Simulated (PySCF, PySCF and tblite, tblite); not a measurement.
# C₄H₇NOSSi: telling isomers apart by computed NMR, part 3 of 4

PySCF and tblite. Atoms count from 0. Earlier steps stand in the parts before.

### Step 13. Shieldings, isomer D, conformer 1: PBE0/pcSseg-1

The job: settings as JSON, then the geometry in Å.

```
{"job": {"xc": "PBE0", "basis": "pcSseg-1", "kind": "nmr", "pop": false}, "charge": 0, "multiplicity": 1}
C     -2.903768     0.780823     0.641829
O     -2.347553    -0.466551     0.295202
C     -1.017014    -0.516635     0.146045
C     -0.293782    -1.631274    -0.187381
N      1.034144    -1.436617    -0.279094
C      1.405556    -0.232270    -0.038034
Si     3.178958     0.378115    -0.078270
S      0.049855     0.838485     0.350261
H     -2.511627     1.132902     1.601631
H     -3.977763     0.623477     0.716740
H     -2.690854     1.532867    -0.125008
H     -0.711304    -2.603154    -0.369678
H      3.503983     0.915378     1.245778
H      4.011506    -0.763771    -0.431019
H      3.265251     1.456214    -1.067032
```

What it wrote:

```text
coarse grid: 14080 points
cycle   1  E = -973.4938211353  dE =  1.354e+00  |g| = 5.301e-01  |ddm| = 3.771e+00
cycle   2  E = -973.3973385049  dE =  9.648e-02  |g| = 8.545e-01  |ddm| = 1.212e+00
cycle   3  E = -973.5478971093  dE = -1.506e-01  |g| = 1.150e-01  |ddm| = 8.756e-01
cycle   4  E = -973.5502129013  dE = -2.316e-03  |g| = 6.492e-02  |ddm| = 1.624e-01
cycle   5  E = -973.5510870478  dE = -8.741e-04  |g| = 1.185e-02  |ddm| = 6.327e-02
cycle   6  E = -973.5511147164  dE = -2.767e-05  |g| = 3.745e-03  |ddm| = 1.340e-02
cycle   7  E = -973.5511177232  dE = -3.007e-06  |g| = 9.823e-04  |ddm| = 3.764e-03
final grid: 128312 points
cycle   8  E = -973.6094591107  dE = -1.738e-05  |g| = 1.180e-02  |ddm| = 2.716e-02
cycle   9  E = -973.6094078831  dE =  5.123e-05  |g| = 1.921e-02  |ddm| = 2.496e-02
cycle  10  E = -973.6094859942  dE = -7.811e-05  |g| = 2.600e-03  |ddm| = 1.845e-02
cycle  11  E = -973.6094876682  dE = -1.674e-06  |g| = 4.276e-04  |ddm| = 2.758e-03
cycle  12  E = -973.6094877025  dE = -3.439e-08  |g| = 1.394e-04  |ddm| = 4.218e-04
cycle  13  E = -973.6094877067  dE = -4.144e-09  |g| = 4.133e-05  |ddm| = 1.496e-04
cycle  14  E = -973.6094877071  dE = -3.668e-10  |g| = 2.034e-05  |ddm| = 5.520e-05
converged SCF energy = -973.6094877071

GIAO shielding tensors (ppm)
atom      isotropic    diamagn.    paramagn.     s11        s22        s33       span
  0 C      123.646     246.632    -122.985     89.135    100.377    181.427     92.293
  1 O      233.350     394.547    -161.196    107.853    280.338    311.860    204.007
  2 C        8.106     264.782    -256.676    -44.813     13.900     55.230    100.043
  3 C       61.040     251.755    -190.716      9.606     60.545    112.968    103.363
  4 N     -122.947     330.940    -453.887   -430.729   -152.807    214.696    645.425
  5 C       37.883     260.761    -222.877    -17.212     31.624     99.237    116.448
  6 Si     425.622     880.083    -454.461    395.556    421.871    459.440     63.884
  7 S      231.899    1060.664    -828.765    -39.009    318.047    416.658    455.667
  8 H       27.859      29.804      -1.944     24.309     25.969     33.300      8.991
  9 H       27.292      27.241       0.052     22.774     25.593     33.509     10.735
 10 H       27.859      30.096      -2.236     24.311     25.965     33.301      8.990
 11 H       24.300      31.078      -6.777     20.660     23.956     28.286      7.626
 12 H       27.093      28.540      -1.446     23.475     25.882     31.922      8.447
 13 H       27.116      27.998      -0.882     23.400     25.845     32.103      8.702
 14 H       27.093      28.635      -1.542     23.474     25.887     31.919      8.446
```

Wall time 25 s (1 thread of Intel Xeon at 2.60GHz, shared host).

This run: HOMO -6.49 eV, LUMO -0.77 eV; dipole 2.91 D.

### Step 14. Shieldings, isomer D, conformer 2: PBE0/pcSseg-1

The job: settings as JSON, then the geometry in Å.

```
{"job": {"xc": "PBE0", "basis": "pcSseg-1", "kind": "nmr", "pop": false}, "charge": 0, "multiplicity": 1}
C      3.146097     0.350691    -0.080469
O      2.162104     0.129988     0.905968
C      0.890356     0.049497     0.470737
C      0.354657     0.142987    -0.783485
N     -0.987822     0.008983    -0.831879
C     -1.532397    -0.183749     0.313554
Si    -3.374699    -0.409114     0.594566
S     -0.358584    -0.219290     1.639168
H      4.094402     0.385913     0.451916
H      2.977785     1.298911    -0.599795
H      3.161698    -0.463910    -0.810755
H      0.893759     0.307686    -1.698034
H     -3.585151    -1.716300     1.221002
H     -3.831300     0.646019     1.502144
H     -4.015319    -0.320323    -0.711932
```

What it wrote:

```text
coarse grid: 14080 points
cycle   1  E = -973.4989308557  dE =  1.331e+00  |g| = 5.147e-01  |ddm| = 3.764e+00
cycle   2  E = -973.4300656824  dE =  6.887e-02  |g| = 7.809e-01  |ddm| = 1.073e+00
cycle   3  E = -973.5496782444  dE = -1.196e-01  |g| = 1.043e-01  |ddm| = 7.182e-01
cycle   4  E = -973.5513755828  dE = -1.697e-03  |g| = 6.265e-02  |ddm| = 1.469e-01
cycle   5  E = -973.5521975853  dE = -8.220e-04  |g| = 1.245e-02  |ddm| = 6.475e-02
cycle   6  E = -973.5522285966  dE = -3.101e-05  |g| = 4.156e-03  |ddm| = 1.358e-02
cycle   7  E = -973.5522322843  dE = -3.688e-06  |g| = 1.194e-03  |ddm| = 4.192e-03
final grid: 128312 points
cycle   8  E = -973.6108513734  dE = -2.042e-05  |g| = 1.301e-02  |ddm| = 2.987e-02
cycle   9  E = -973.6107729476  dE =  7.843e-05  |g| = 2.253e-02  |ddm| = 3.029e-02
cycle  10  E = -973.6108852425  dE = -1.123e-04  |g| = 2.796e-03  |ddm| = 2.281e-02
cycle  11  E = -973.6108872131  dE = -1.971e-06  |g| = 4.784e-04  |ddm| = 2.975e-03
cycle  12  E = -973.6108872573  dE = -4.417e-08  |g| = 1.425e-04  |ddm| = 4.857e-04
cycle  13  E = -973.6108872614  dE = -4.104e-09  |g| = 4.129e-05  |ddm| = 1.350e-04
cycle  14  E = -973.6108872618  dE = -4.088e-10  |g| = 1.291e-05  |ddm| = 5.753e-05
converged SCF energy = -973.6108872618

GIAO shielding tensors (ppm)
atom      isotropic    diamagn.    paramagn.     s11        s22        s33       span
  0 C      127.444     245.283    -117.838     97.616    102.761    181.957     84.341
  1 O      238.990     395.928    -156.938    140.399    251.380    325.192    184.793
  2 C        7.310     260.987    -253.677    -45.827      7.091     60.667    106.494
  3 C       66.175     256.324    -190.149     15.793     58.668    124.063    108.271
  4 N     -121.382     330.555    -451.937   -431.751   -144.218    211.824    643.574
  5 C       33.347     260.939    -227.592    -27.088     27.185     99.944    127.031
  6 Si     425.332     879.835    -454.503    394.686    422.430    458.880     64.194
  7 S      205.749    1058.279    -852.530    -48.264    305.612    359.899    408.163
  8 H       27.381      27.170       0.211     23.036     25.687     33.419     10.383
  9 H       27.904      29.270      -1.366     24.817     25.407     33.488      8.671
 10 H       27.903      29.300      -1.397     24.813     25.409     33.487      8.674
 11 H       24.677      33.343      -8.666     21.075     24.192     28.764      7.689
 12 H       27.128      28.160      -1.033     23.567     25.836     31.981      8.414
 13 H       27.128      28.153      -1.025     23.567     25.836     31.980      8.414
 14 H       27.163      27.855      -0.692     23.486     25.984     32.019      8.534
```

It took 26 s on 1 thread of Intel Xeon at 2.60GHz, shared host.

Key values: HOMO -6.65 eV, LUMO -0.80 eV; dipole 2.06 D.

### Step 15. Averages, isomer D: properties at PBE0/pcSseg-1

The job: settings as JSON, then the geometry in Å.

```
{"job": {"study": "conf", "smiles": "COc1cnc([SiH3])s1", "search": {"seed": 4813, "n_embed": 60, "ff_keep": 14, "window": 2.5, "nmax": 4, "temps": [250, 298.15, 350], "t_ref": 298.15, "order": 0.001}, "level": {"nmr": {"xc": "PBE0", "basis": "pcSseg-1"}}, "kind": "conf"}, "charge": 0, "multiplicity": 1}
C      3.146097     0.350691    -0.080469
O      2.162104     0.129988     0.905968
C      0.890356     0.049497     0.470737
C      0.354657     0.142987    -0.783485
N     -0.987822     0.008983    -0.831879
C     -1.532397    -0.183749     0.313554
Si    -3.374699    -0.409114     0.594566
S     -0.358584    -0.219290     1.639168
H      4.094402     0.385913     0.451916
H      2.977785     1.298911    -0.599795
H      3.161698    -0.463910    -0.810755
H      0.893759     0.307686    -1.698034
H     -3.585151    -1.716300     1.221002
H     -3.831300     0.646019     1.502144
H     -4.015319    -0.320323    -0.711932
```

What it wrote:

```text
conformer  sym    E(xTB)   E(DFT)   G(298.15 K)  weight  dipole/D
    1     Cs      0.000    0.773    0.651   0.2501    2.906
    2     Cs      1.007    0.000    0.000   0.7499    2.061

mean shielding (ppm) by class
class atoms           250 K   298.15 K      350 K
  0 C  0            126.646    126.494    126.366
  1 O  1            237.805     237.58     237.39
  2 C  2              7.478      7.509      7.536
  3 C  3             65.095      64.89     64.717
  4 N  4           -121.711   -121.773   -121.826
  5 C  5             34.301     34.482     34.635
  6 Si 6            425.393    425.405    425.415
  7 S  7            211.247    212.289    213.171
  8 H  8,9,10        27.717     27.714     27.712
  9 H  11            24.598     24.583      24.57
 10 H  12,13,14      27.131      27.13     27.129
```

The search (ETKDG and KDG, MMFF94s, GFN2-xTB) embedded 60 structures, kept 2 distinct ones after the force field and 2 after xTB; 2 were carried on (window 2.5 kcal/mol at the search's own energies). Energies: PBE0/pcSseg-1 with D3(BJ).

Conformer by conformer (298 K):

```
no.  group  mirror pair  ΔE xTB  ΔE DFT    ΔG  weight (%)  μ (D)  C0–O1–C2–S7 (°)     A, B, C (GHz)
  1     Cs           no    0.00    0.77  0.65        25.0   2.91                0  4.00, 0.85, 0.71
  2     Cs           no    1.01    0.00  0.00        75.0   2.06             -180  4.65, 0.78, 0.68
```

Energies in kcal/mol. ΔG holds xTB vibrations and rotation, symmetry numbers and mirror pairs.

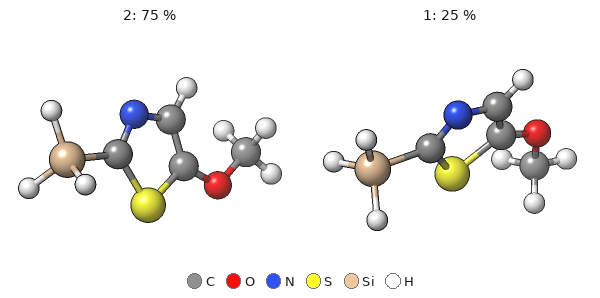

The conformers with their weights.

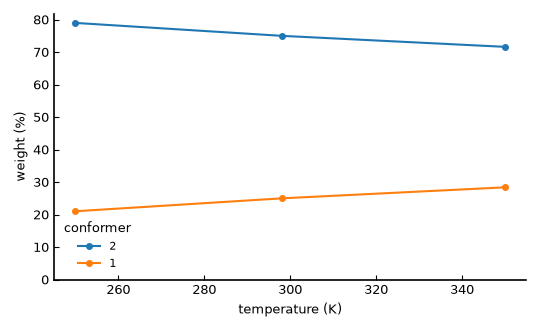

Weights against temperature.

Other ways of weighting, at the same temperature:

```
                                  scheme    2    1  mean μ (D)
                         DFT free energy   75   25        2.27
            DFT energy, symmetry counted   79   21        2.24
                        DFT energy alone   79   21        2.24
            xTB energy, symmetry counted   15   85        2.77
                         xTB free energy   13   87        2.80
                   lowest conformer only  100    0        2.06
                           equal weights   50   50        2.48
conformers found from three starts alone    0  100        2.91
```

Shifts against references run at the same level (13C TMS 186.9, 15N NH3 267.7, 17O H2O 336.1, 29Si TMS 349.2, 33S CS2 504, 1H TMS 31.72 ppm of shielding), by class of atoms, at 298 K:

```
        atoms                                          environment  no. 2  no. 1  average
           C2                       aromatic carbon bearing oxygen  179.6  178.8    179.4
           C5  substituted aromatic carbon next to a ring nitrogen  153.6  149.0    152.4
           C3                  aromatic CH next to a ring nitrogen  120.8  125.9    122.0
           C0                            methyl carbon bonded to O   59.5   63.3     60.4
          H11   hydrogen on an aromatic CH next to a ring nitrogen   7.04   7.42     7.13
H12, H13, H14                    hydrogen on a silicon bonded to C   4.58   4.62     4.59
  H8, H9, H10              hydrogen on a methyl carbon bonded to O   3.99   4.05     4.00
           O1                                         ether oxygen   97.1  102.7     98.5
           N4                   pyridine-type nitrogen of an azole  389.1  390.7    389.5
          Si6                             silicon bonded to C, 3 H  -76.2  -76.5    -76.2
           S7                                 aromatic ring sulfur    298    272      291
```

Effective distances for nuclear Overhauser effects, ⟨r⁻⁶⟩^(−1/6) over all pairs of two classes (Å): H8···H11 2.84.

### Step 16. GFN2-xTB relaxation, isomer E, conformer 1

The job: settings as JSON, then the geometry in Å.

```
{"job": {"xc": "GFN2-xTB", "basis": "xTB", "kind": "relax"}, "charge": 0, "multiplicity": 1}
C     -2.462100    -0.775100     0.808100
O     -2.201100     0.566100     0.388900
C     -0.893800     0.721700     0.039300
C     -0.469800     1.970600    -0.397900
S      1.196800     1.894100    -0.778100
C      1.200900     0.235900    -0.364400
Si     2.734000    -0.749600    -0.490400
N      0.067400    -0.260700     0.055300
H     -2.294700    -1.484200    -0.007800
H     -3.532200    -0.829200     1.090000
H     -1.881400    -1.046900     1.687900
H     -1.043800     2.871700    -0.480100
H      2.520200    -2.166100    -0.061900
H      3.251200    -0.764700    -1.887000
H      3.803900    -0.175700     0.376200
```

What it wrote:

```text
step      E/eV     max force
  0    -655.30166    2.196
  1    -655.43667    0.840
  2    -655.47573    0.349
  3    -655.48258    0.186
  4    -655.48745    0.157
  5    -655.49087    0.114
  6    -655.49281    0.124
  7    -655.49408    0.072
  8    -655.49504    0.071
  9    -655.49584    0.074
 10    -655.49644    0.058
 11    -655.49687    0.048
 12    -655.49720    0.045
 13    -655.49746    0.039
 14    -655.49746    0.039
 15    -655.49759    0.037
 16    -655.49782    0.033
 17    -655.49793    0.034
 18    -655.49815    0.037
 19    -655.49835    0.039
 20    -655.49857    0.041
 21    -655.49878    0.047
 22    -655.49905    0.065
 23    -655.49943    0.068
 24    -655.49992    0.062
 25    -655.50044    0.056
 26    -655.50091    0.058
 27    -655.50136    0.086
 28    -655.50175    0.079
 29    -655.50201    0.043
 30    -655.50216    0.035
 31    -655.50225    0.027
 32    -655.50234    0.031
 33    -655.50240    0.022
 34    -655.50245    0.014
 35    -655.50248    0.015
 36    -655.50251    0.017
 37    -655.50253    0.012
 38    -655.50254    0.006
 39    -655.50255    0.007
 40    -655.50256    0.007
 41    -655.50257    0.008
 42    -655.50258    0.006
 43    -655.50258    0.003
```

The energy fell by 0.201 eV, and the atoms moved 0.07 Å (root mean square).

### Step 17. Shieldings, isomer E, conformer 1: PBE0/pcSseg-1

The job: settings as JSON, then the geometry in Å.

```
{"job": {"xc": "PBE0", "basis": "pcSseg-1", "kind": "nmr", "pop": false}, "charge": 0, "multiplicity": 1}
C     -2.420338    -0.812545     0.806240
O     -2.169123     0.518956     0.401555
C     -0.903190     0.774389     0.022762
C     -0.485594     2.009341    -0.398528
S      1.180711     1.951123    -0.795304
C      1.203188     0.257168    -0.364422
Si     2.745021    -0.810873    -0.471623
N      0.053940    -0.180471     0.032141
H     -2.214755    -1.512609    -0.007477
H     -3.474034    -0.846869     1.075212
H     -1.801714    -1.081596     1.666092
H     -1.057797     2.907657    -0.488482
H      2.367405    -2.148593    -0.031024
H      3.205189    -0.800707    -1.861783
H      3.766676    -0.216380     0.392732
```

What it wrote:

```text
coarse grid: 14080 points
cycle   1  E = -973.5084852377  dE =  1.343e+00  |g| = 5.239e-01  |ddm| = 3.759e+00
cycle   2  E = -973.4562724496  dE =  5.221e-02  |g| = 7.408e-01  |ddm| = 9.327e-01
cycle   3  E = -973.5592889856  dE = -1.030e-01  |g| = 1.027e-01  |ddm| = 6.309e-01
cycle   4  E = -973.5610003166  dE = -1.711e-03  |g| = 5.560e-02  |ddm| = 1.351e-01
cycle   5  E = -973.5617213625  dE = -7.210e-04  |g| = 1.227e-02  |ddm| = 5.859e-02
cycle   6  E = -973.5617460479  dE = -2.469e-05  |g| = 6.523e-03  |ddm| = 1.546e-02
cycle   7  E = -973.5617555276  dE = -9.480e-06  |g| = 1.258e-03  |ddm| = 6.810e-03
final grid: 128312 points
cycle   8  E = -973.6205257595  dE = -1.212e-05  |g| = 1.324e-02  |ddm| = 2.851e-02
cycle   9  E = -973.6204493134  dE =  7.645e-05  |g| = 2.261e-02  |ddm| = 2.954e-02
cycle  10  E = -973.6205607708  dE = -1.115e-04  |g| = 2.691e-03  |ddm| = 2.148e-02
cycle  11  E = -973.6205625352  dE = -1.764e-06  |g| = 5.257e-04  |ddm| = 2.789e-03
cycle  12  E = -973.6205625924  dE = -5.713e-08  |g| = 1.594e-04  |ddm| = 5.390e-04
cycle  13  E = -973.6205625980  dE = -5.584e-09  |g| = 4.578e-05  |ddm| = 1.774e-04
cycle  14  E = -973.6205625984  dE = -4.468e-10  |g| = 2.519e-05  |ddm| = 5.992e-05
converged SCF energy = -973.6205625984

GIAO shielding tensors (ppm)
atom      isotropic    diamagn.    paramagn.     s11        s22        s33       span
  0 C      128.046     245.235    -117.189    103.372    105.085    175.680     72.308
  1 O      241.083     395.133    -154.050    131.528    289.837    301.884    170.355
  2 C       15.399     254.346    -238.947    -37.809     28.853     55.152     92.961
  3 C       80.719     260.620    -179.901     16.364     78.536    147.257    130.893
  4 S      175.436    1057.428    -881.992   -131.716    323.533    334.491    466.207
  5 C       22.264     258.369    -236.106    -42.981    -10.941    120.712    163.693
  6 Si     424.773     880.107    -455.334    393.573    423.195    457.550     63.977
  7 N      -90.395     335.076    -425.471   -371.140   -112.915    212.870    584.010
  8 H       27.426      30.256      -2.830     23.765     25.462     33.050      9.285
  9 H       27.646      27.706      -0.060     23.320     26.313     33.306      9.986
 10 H       27.427      30.259      -2.832     23.767     25.460     33.053      9.285
 11 H       25.279      31.437      -6.158     21.364     26.185     28.288      6.924
 12 H       27.078      28.659      -1.581     23.034     26.394     31.804      8.770
 13 H       27.039      28.237      -1.198     23.464     25.654     31.999      8.536
 14 H       27.039      28.238      -1.198     23.460     25.661     31.997      8.537
```

It took 25 s on 1 thread of Intel Xeon at 2.60GHz, shared host.

Key values: HOMO -6.42 eV, LUMO -1.13 eV; dipole 0.57 D.

### Step 18. The ensemble, isomer E: properties at PBE0/pcSseg-1

The job: settings as JSON, then the geometry in Å.

```
{"job": {"study": "conf", "smiles": "COc1csc([SiH3])n1", "search": {"seed": 4813, "n_embed": 60, "ff_keep": 14, "window": 2.5, "nmax": 4, "temps": [250, 298.15, 350], "t_ref": 298.15, "order": 0.001}, "level": {"nmr": {"xc": "PBE0", "basis": "pcSseg-1"}}, "kind": "conf"}, "charge": 0, "multiplicity": 1}
C     -2.420338    -0.812545     0.806240
O     -2.169123     0.518956     0.401555
C     -0.903190     0.774389     0.022762
C     -0.485594     2.009341    -0.398528
S      1.180711     1.951123    -0.795304
C      1.203188     0.257168    -0.364422
Si     2.745021    -0.810873    -0.471623
N      0.053940    -0.180471     0.032141
H     -2.214755    -1.512609    -0.007477
H     -3.474034    -0.846869     1.075212
H     -1.801714    -1.081596     1.666092
H     -1.057797     2.907657    -0.488482
H      2.367405    -2.148593    -0.031024
H      3.205189    -0.800707    -1.861783
H      3.766676    -0.216380     0.392732
```

What it wrote:

```text
conformer  sym    E(xTB)   E(DFT)   G(298.15 K)  weight  dipole/D
    1     Cs      0.000    0.000    0.000   1.0000    0.570

mean shielding (ppm) by class
class atoms           250 K   298.15 K      350 K
  0 C  0            128.046    128.046    128.046
  1 O  1            241.083    241.083    241.083
  2 C  2             15.399     15.399     15.399
  3 C  3             80.719     80.719     80.719
  4 S  4            175.436    175.436    175.436
  5 C  5             22.264     22.264     22.264
  6 Si 6            424.773    424.773    424.773
  7 N  7            -90.395    -90.395    -90.395
  8 H  8,9,10          27.5       27.5       27.5
  9 H  11            25.279     25.279     25.279
 10 H  12,13,14      27.052     27.052     27.052
```

The search (ETKDG and KDG, MMFF94s, GFN2-xTB) embedded 60 structures, kept 2 distinct ones after the force field and 2 after xTB; 1 was carried on (window 2.5 kcal/mol at the search's own energies). Energies: PBE0/pcSseg-1 with D3(BJ).

Conformer by conformer (298 K):

```
no.  group  mirror pair  ΔE xTB  ΔE DFT    ΔG  weight (%)  μ (D)  C0–O1–C2–N7 (°)     A, B, C (GHz)
  1     Cs           no    0.00    0.00  0.00       100.0   0.57                0  2.40, 1.02, 0.72
```

Energies in kcal/mol. ΔG holds xTB vibrations and rotation, symmetry numbers and mirror pairs.

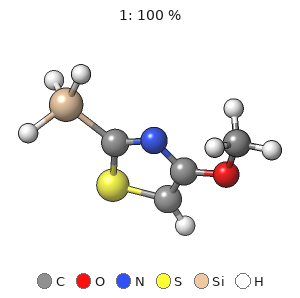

The one conformer.

Shifts against references run at the same level (13C TMS 186.9, 15N NH3 267.7, 17O H2O 336.1, 29Si TMS 349.2, 33S CS2 504, 1H TMS 31.72 ppm of shielding), by class of atoms, at 298 K:

```
        atoms                                          environment  average
           C2                       aromatic carbon bearing oxygen    171.5
           C5  substituted aromatic carbon next to a ring nitrogen    164.7
           C3                  aromatic CH next to the ring sulfur    106.2
           C0                            methyl carbon bonded to O     58.9
          H11   hydrogen on an aromatic CH next to the ring sulfur     6.44
H12, H13, H14                    hydrogen on a silicon bonded to C     4.66
  H8, H9, H10              hydrogen on a methyl carbon bonded to O     4.22
           O1                                         ether oxygen     95.0
           S4                                 aromatic ring sulfur      328
          Si6                             silicon bonded to C, 3 H    -75.6
           N7                   pyridine-type nitrogen of an azole    358.1
```

[end of part 3 of 4]
